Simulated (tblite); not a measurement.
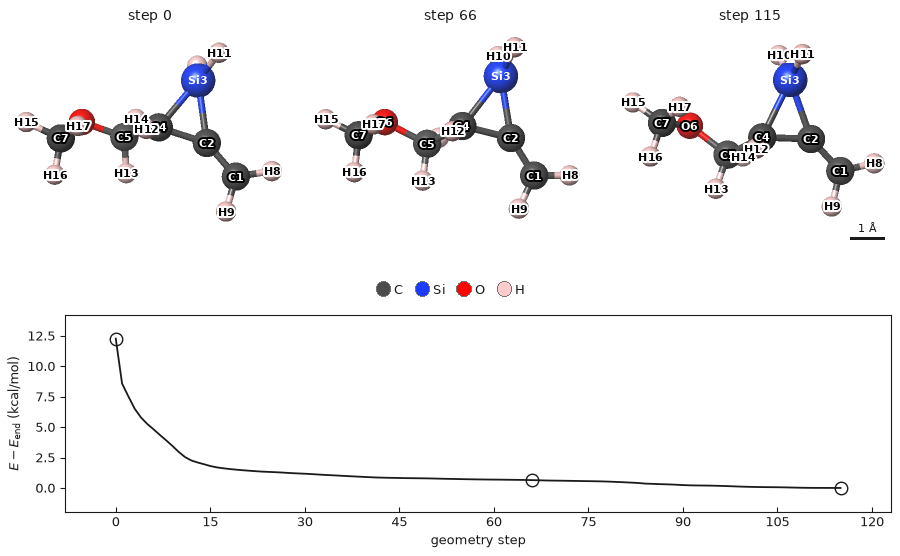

Frames of a relaxation of C$_{5}$H$_{10}$OSi, marked on the history of the run. The picture is a ball-and-stick view, seen face on.

All numbers below come from tblite 0.8.0, GFN2-xTB geometry optimisation, gas phase. 

Describe the path.

H14 moves most after the best rigid fit: 1.14 Å. By element the largest moves are H 1.14 Å, C 0.57 Å, Si 0.37 Å, O 0.34 Å. Among the contacts that change: C5–O6 1.358 → 1.414 Å, Si3–C4 1.863 → 1.907 Å, C7–H15 1.128 → 1.089 Å, C5–H14 1.123 → 1.093 Å. Bond angles that change, for instance: C1–C2–C4 148.2° → 136.1°, C1–C2–Si3 146.1° → 155.5°, Si3–C4–C5 113.2° → 119.6°. Among other motions, torsion angles change about C4–C5 by about 50°. Over 115 geometry steps the energy falls by 12.3 kcal/mol. From step 0 to 66: H13 moves most (0.59 Å), energy −11.6 kcal/mol. From step 66 to 115: H10 moves most (0.64 Å), energy −0.64 kcal/mol.

```csv
step,"E − E(0), kcal/mol"
0,0.00
1,-3.69
2,-4.74
3,-5.75
4,-6.48
5,-7.01
6,-7.45
7,-7.91
8,-8.35
9,-8.82
10,-9.31
16,-10.57
21,-10.84
27,-11.02
32,-11.16
38,-11.32
43,-11.43
49,-11.48
54,-11.53
60,-11.58
65,-11.61
71,-11.67
76,-11.71
82,-11.83
87,-11.96
93,-12.07
98,-12.13
104,-12.20
109,-12.25
115,-12.26
```

Timing: the GFN2-xTB geometry optimisation behind this (17 atoms in its input) took 1.3 s (wall time) on one thread of Arm Neoverse N1, with a peak memory of 0.18 GiB. The host was shared with other jobs.
